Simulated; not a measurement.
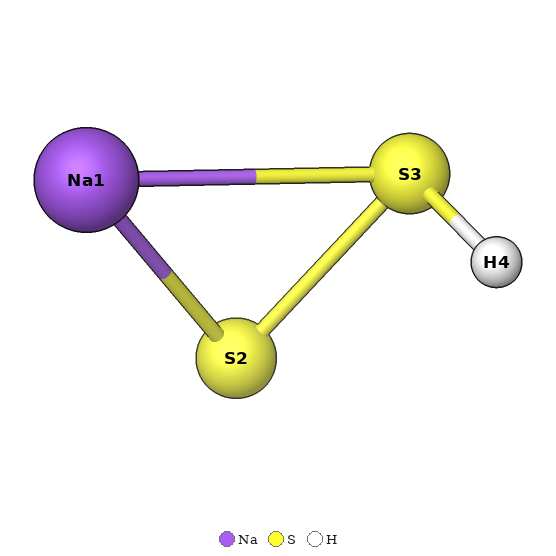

The atoms are numbered. Computed geometry: PBE-D4/def2-SVP optimisation. No frequency run is at hand to confirm it as a minimum.

Which atoms are bonded, and how long are the bonds?

```
  bond  length (Å)
Na1–S2       2.519
Na1–S3       2.769
 S2–S3       2.151
 S3–H4       1.374
```

Time and hardware: the run behind this (4 atoms in its input) took 8.5 s on 2 threads of Arm Neoverse V2. The host was shared, and the program was a development build.
